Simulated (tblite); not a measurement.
Geometry relaxation of C7H16S

System: C7H16S, SMILES CCCCCCSC.
Method: GFN2-xTB geometry optimisation, gas phase (tblite 0.8.0).

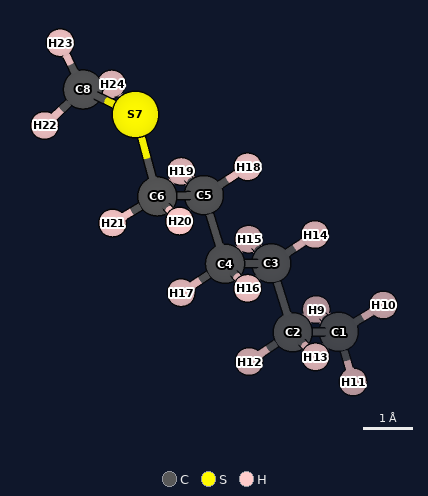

**Figure 1.** The structure as given in the input (ball-and-stick view, seen at a tilt; atoms are numbered from 1 in the order of the input). Bond lengths as drawn: C–C 1.51 to 1.53 Å, C–H 1.09 to 1.11 Å and C–S 1.82 to 1.83 Å.

The input:
```
{"job": {"xc": "GFN2-xTB", "basis": "xTB", "kind": "relax"}, "charge": 0, "multiplicity": 1}
C     -3.907400     0.442100     0.399700
C     -2.753700    -0.521600     0.314200
C     -1.443300     0.182000    -0.058800
C     -0.281600    -0.787300    -0.146600
C      1.017300    -0.084000    -0.517700
C      2.175600    -1.071000    -0.598500
S      3.726800    -0.277500    -1.157700
C      4.128600     0.695200     0.325200
H     -3.727100     1.217800     1.151600
H     -4.088900     0.931500    -0.560400
H     -4.835500    -0.086800     0.676500
H     -2.631300    -1.023100     1.296800
H     -2.983300    -1.305400    -0.400600
H     -1.576200     0.680500    -1.035000
H     -1.233100     0.976800     0.675500
H     -0.506900    -1.576100    -0.861400
H     -0.151500    -1.286600     0.835500
H      0.882000     0.403800    -1.496700
H      1.225100     0.704300     0.218600
H      1.952600    -1.862200    -1.307900
H      2.347600    -1.544300     0.377800
H      4.143500     0.054000     1.208700
H      5.117400     1.147700     0.207900
H      3.391500     1.488900     0.461000
```

The first line tells a small driver script what to run in tblite; the rest is the geometry in Å.

Run on 1 CPU thread, shared host.

Command:
```bash
OMP_NUM_THREADS=1 python <driver script> task.json out
```

Output:
```
step      E/eV     max force
  0    -718.19662    0.888
  1    -718.23081    0.227
  2    -718.23601    0.178
  3    -718.24366    0.117
  4    -718.24563    0.087
  5    -718.24723    0.059
  6    -718.24790    0.051
  7    -718.24838    0.041
  8    -718.24861    0.028
  9    -718.24861    0.028
 10    -718.24869    0.020
 11    -718.24881    0.017
 12    -718.24884    0.017
 13    -718.24892    0.014
 14    -718.24896    0.014
 15    -718.24901    0.016
 16    -718.24904    0.017
 17    -718.24910    0.016
 18    -718.24915    0.015
 19    -718.24920    0.014
 20    -718.24923    0.018
 21    -718.24927    0.016
 22    -718.24930    0.012
 23    -718.24933    0.013
 24    -718.24936    0.014
 25    -718.24938    0.013
 26    -718.24940    0.009
 27    -718.24942    0.009
 28    -718.24944    0.011
 29    -718.24946    0.014
 30    -718.24948    0.010
 31    -718.24950    0.011
 32    -718.24952    0.010
 33    -718.24953    0.011
 34    -718.24955    0.008
 35    -718.24956    0.005
 36    -718.24956    0.005
 37    -718.24957    0.008
 38    -718.24957    0.008
 39    -718.24958    0.006
 40    -718.24959    0.005
 41    -718.24959    0.007
 42    -718.24960    0.008
 43    -718.24961    0.006
 44    -718.24962    0.005
 45    -718.24962    0.004
 46    -718.24963    0.006
 47    -718.24963    0.005
 48    -718.24963    0.004
 49    -718.24964    0.004
```

Trajectory as extended XYZ (Å, eV, eV/Å), 4 of the 12 frames kept, from step=0 to step=49:
```
24
Properties=species:S:1:pos:R:3:forces:R:3 step=0 energy=-718.19662
C    -3.9074    0.4421    0.3997   -0.8360   0.2740   0.1220
C    -2.7537   -0.5216    0.3142    0.4760  -0.2490   0.6600
C    -1.4433    0.1820   -0.0588   -0.4360   0.3440  -0.2200
C    -0.2816   -0.7873   -0.1466    0.1950  -0.2970   0.7480
C     1.0173   -0.0840   -0.5177   -0.0230   0.1610  -0.3280
C     2.1756   -1.0710   -0.5985   -0.0650   0.1770   0.3740
S     3.7268   -0.2775   -1.1577   -0.0100  -0.0870   0.1860
C     4.1286    0.6952    0.3252    0.0640   0.2120   0.2860
H    -3.7271    1.2178    1.1516   -0.0030  -0.1660  -0.1680
H    -4.0889    0.9315   -0.5604    0.0890  -0.0420   0.1170
H    -4.8355   -0.0868    0.6765    0.3750   0.2100  -0.0760
H    -2.6313   -1.0231    1.2968    0.0200   0.2360  -0.3790
H    -2.9833   -1.3054   -0.4006    0.0450  -0.0800  -0.2400
H    -1.5762    0.6805   -1.0350    0.0390  -0.1510   0.2590
H    -1.2331    0.9768    0.6755   -0.0230  -0.2910  -0.1450
H    -0.5069   -1.5761   -0.8614   -0.0040  -0.0050  -0.1780
H    -0.1515   -1.2866    0.8355   -0.0490   0.2060  -0.3340
H     0.8820    0.4038   -1.4967    0.1420  -0.1100   0.2300
H     1.2251    0.7043    0.2186    0.0090  -0.2040  -0.1250
H     1.9526   -1.8622   -1.3079    0.0820   0.0220  -0.2020
H     2.3476   -1.5443    0.3778    0.1080   0.1640  -0.1570
H     4.1435    0.0540    1.2087   -0.0370  -0.0210  -0.1860
H     5.1174    1.1477    0.2079   -0.2530  -0.1940  -0.1790
H     3.3915    1.4889    0.4610    0.0970  -0.1070  -0.0650
24
Properties=species:S:1:pos:R:3:forces:R:3 step=17 energy=-718.24910
C    -3.9280    0.4473    0.4039    0.0020  -0.0040   0.0000
C    -2.7571   -0.5247    0.3262   -0.0010   0.0020  -0.0020
C    -1.4584    0.1799   -0.0593   -0.0050  -0.0070   0.0020
C    -0.2834   -0.7921   -0.1353   -0.0050   0.0050  -0.0030
C     1.0137   -0.0849   -0.5223   -0.0020  -0.0080   0.0010
C     2.1762   -1.0621   -0.5888    0.0020   0.0020  -0.0010
S     3.7306   -0.2831   -1.1364    0.0020   0.0030   0.0120
C     4.1260    0.6984    0.3387    0.0030  -0.0010  -0.0050
H    -3.7355    1.2180    1.1475   -0.0020  -0.0030  -0.0040
H    -4.0857    0.9315   -0.5575    0.0010   0.0000   0.0040
H    -4.8414   -0.0749    0.6790    0.0000   0.0020   0.0010
H    -2.6271   -1.0162    1.2935   -0.0030   0.0080  -0.0050
H    -2.9773   -1.3008   -0.4107   -0.0010   0.0070   0.0040
H    -1.5864    0.6687   -1.0282    0.0000  -0.0090   0.0070
H    -1.2383    0.9585    0.6757   -0.0030  -0.0130  -0.0030
H    -0.5033   -1.5710   -0.8695   -0.0020   0.0070   0.0050
H    -0.1542   -1.2799    0.8347    0.0000   0.0040  -0.0110
H     0.8968    0.3956   -1.4962   -0.0030  -0.0060   0.0050
H     1.2264    0.6953    0.2124    0.0010  -0.0090  -0.0070
H     1.9830   -1.8418   -1.3254   -0.0070   0.0050   0.0020
H     2.3636   -1.5296    0.3792   -0.0010   0.0060  -0.0020
H     4.1414    0.0498    1.2104    0.0060  -0.0010  -0.0070
H     5.1100    1.1233    0.1725    0.0020   0.0040   0.0080
H     3.3969    1.4935    0.4635    0.0150   0.0060  -0.0010
24
Properties=species:S:1:pos:R:3:forces:R:3 step=31 energy=-718.24950
C    -3.9312    0.4487    0.4035   -0.0010   0.0010   0.0000
C    -2.7626   -0.5261    0.3267   -0.0040  -0.0010   0.0020
C    -1.4624    0.1751   -0.0586   -0.0010   0.0030  -0.0010
C    -0.2868   -0.7958   -0.1374    0.0030  -0.0010  -0.0030
C     1.0099   -0.0869   -0.5238    0.0050   0.0030   0.0010
C     2.1768   -1.0590   -0.5875    0.0030   0.0010   0.0020
S     3.7308   -0.2766   -1.1343   -0.0010   0.0010  -0.0030
C     4.1390    0.7016    0.3398   -0.0040  -0.0040  -0.0010
H    -3.7374    1.2191    1.1468    0.0000  -0.0010   0.0000
H    -4.0880    0.9338   -0.5575    0.0030  -0.0030  -0.0010
H    -4.8460   -0.0712    0.6785    0.0010   0.0020   0.0000
H    -2.6350   -1.0159    1.2948    0.0020  -0.0010   0.0040
H    -2.9854   -1.3027   -0.4085    0.0020   0.0010  -0.0050
H    -1.5901    0.6651   -1.0265   -0.0030  -0.0010  -0.0080
H    -1.2417    0.9526    0.6768    0.0020  -0.0010   0.0070
H    -0.5070   -1.5725   -0.8733   -0.0010  -0.0030  -0.0040
H    -0.1564   -1.2865    0.8306    0.0000   0.0020   0.0020
H     0.8929    0.3917   -1.4985   -0.0040  -0.0030  -0.0020
H     1.2213    0.6951    0.2089   -0.0030   0.0030   0.0060
H     1.9870   -1.8400   -1.3237    0.0000   0.0030   0.0000
H     2.3642   -1.5254    0.3808    0.0010   0.0050   0.0050
H     4.1514    0.0522    1.2107    0.0010   0.0010  -0.0010
H     5.1267    1.1182    0.1727   -0.0080  -0.0070  -0.0030
H     3.4182    1.5040    0.4666    0.0060   0.0010   0.0020
24
Properties=species:S:1:pos:R:3:forces:R:3 step=49 energy=-718.24964
C    -3.9315    0.4480    0.4031   -0.0010   0.0010   0.0000
C    -2.7642   -0.5283    0.3266   -0.0030  -0.0020   0.0000
C    -1.4643    0.1732   -0.0591   -0.0030   0.0010   0.0010
C    -0.2882   -0.7967   -0.1393   -0.0010   0.0010   0.0010
C     1.0074   -0.0844   -0.5229    0.0010  -0.0020   0.0000
C     2.1762   -1.0541   -0.5835    0.0030   0.0000   0.0000
S     3.7265   -0.2710   -1.1384    0.0020   0.0000   0.0020
C     4.1440    0.6996    0.3380    0.0010   0.0000  -0.0010
H    -3.7365    1.2186    1.1458   -0.0010  -0.0010   0.0010
H    -4.0862    0.9324   -0.5586   -0.0020   0.0010  -0.0010
H    -4.8475   -0.0697    0.6780    0.0010  -0.0010   0.0000
H    -2.6366   -1.0189    1.2944    0.0010   0.0010   0.0020
H    -2.9874   -1.3039   -0.4094    0.0010  -0.0020  -0.0030
H    -1.5934    0.6639   -1.0266    0.0010   0.0000  -0.0020
H    -1.2430    0.9495    0.6774    0.0000   0.0010   0.0020
H    -0.5069   -1.5724   -0.8770    0.0010   0.0020   0.0000
H    -0.1579   -1.2887    0.8281    0.0000   0.0000   0.0000
H     0.8907    0.3926   -1.4984    0.0000   0.0000   0.0020
H     1.2148    0.6987    0.2100    0.0000  -0.0010  -0.0010
H     1.9862   -1.8399   -1.3145   -0.0010   0.0010   0.0000
H     2.3674   -1.5137    0.3873    0.0000   0.0010   0.0010
H     4.1537    0.0472    1.2068   -0.0010   0.0010  -0.0010
H     5.1344    1.1087    0.1700    0.0010  -0.0010  -0.0020
H     3.4304    1.5077    0.4695    0.0000  -0.0030   0.0000
```

Results in brief:

```tsv
quantity	value
outcome	converged
total energy	−718.2496 eV
peak memory	0.19 GiB
```

Timing: the GFN2-xTB geometry optimisation behind this (24 atoms in its input) took 0.4 s (wall time) on one thread of Arm Neoverse V1. The machine was shared with other jobs, which can slow a run.
